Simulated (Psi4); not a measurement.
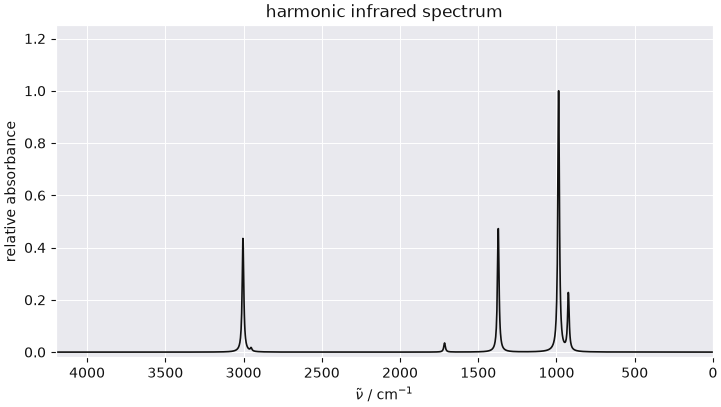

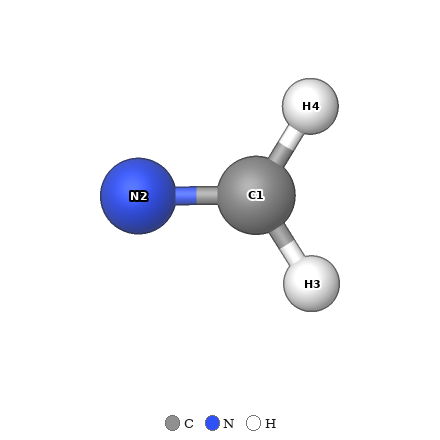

Infrared spectrum of CH₂N, SMILES C=[N], doublet. Unscaled harmonic wavenumbers and double-harmonic intensities, r2SCAN/cc-pVTZ, Psi4 1.11, at a geometry relaxed at this level, isolated molecule. Lorentzian lines of 12 cm⁻¹ full width. Close modes add up in the curve.

Which lines are the most intense?

Answer. 986.5 cm⁻¹ (33.8 km/mol), 1372.3 cm⁻¹ (16.0 km/mol) and 3003.6 cm⁻¹ (14.6 km/mol).

List the modes.

Answer.
```tsv
cm⁻¹	km/mol
924.0	7.3
986.5	33.8
1372.3	16.0
1715.3	1.1
2951.7	0.4
3003.6	14.6
```

The Psi4 run behind this (4 atoms in its input) took 2.7 min of wall time on one thread of Intel Xeon 6975P-C (Granite Rapids). The host was shared with other jobs.
